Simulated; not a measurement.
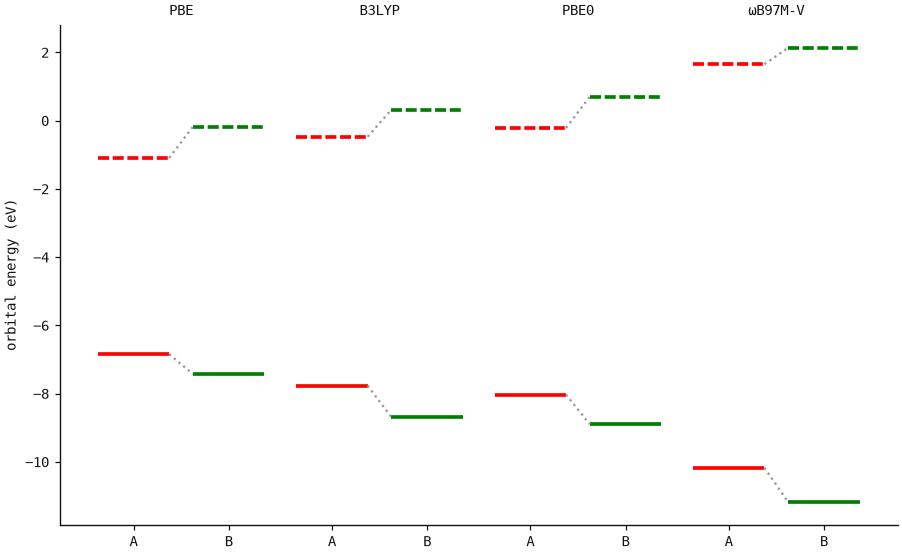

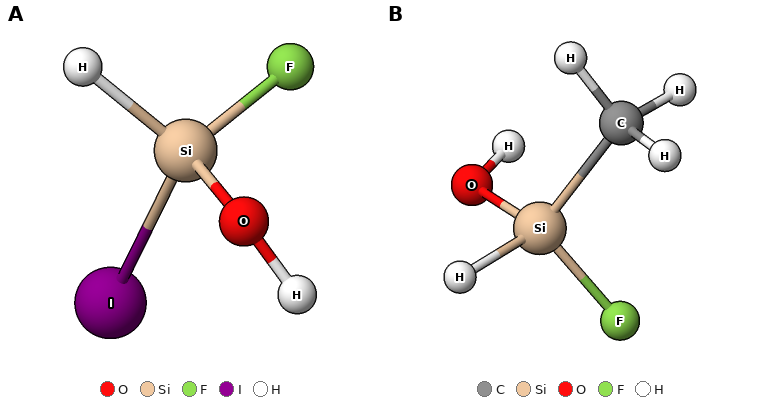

One change: A, SiH₂OIF (SMILES O[Si@@H](F)I), becomes B, CH₅FOSi (SMILES C[Si@@H](O)F). I on Si is replaced by CH₃. HOMO (solid) and LUMO (dashed) computed in def2-TZVPP at PBE0-D4/def2-TZVP geometries, both minima by their frequencies, gas phase. Empty levels above zero depend strongly on the basis.

> What does the change do to HOMO and LUMO?

PBE: the HOMO falls by 0.58 eV, the LUMO rises by 0.92 eV, and the separation goes from 5.75 to 7.26 eV. B3LYP: the HOMO falls by 0.92 eV, the LUMO rises by 0.79 eV, and the separation goes from 7.30 to 9.01 eV. PBE0: the HOMO falls by 0.87 eV, the LUMO rises by 0.91 eV, and the separation goes from 7.82 to 9.60 eV. ωB97M-V: the HOMO falls by 1.01 eV, the LUMO rises by 0.48 eV, and the separation goes from 11.83 to 13.32 eV.

> Do the functionals agree on the effect?

They agree on the direction for both levels; the HOMO shift lies between −1.01 and −0.58 eV and the LUMO shift between 0.48 and 0.92 eV, while the separations themselves differ by up to 6.1 eV between functionals.

Caveats: core potentials past krypton; spin-orbit coupling is left out, and with I it can shift these values.
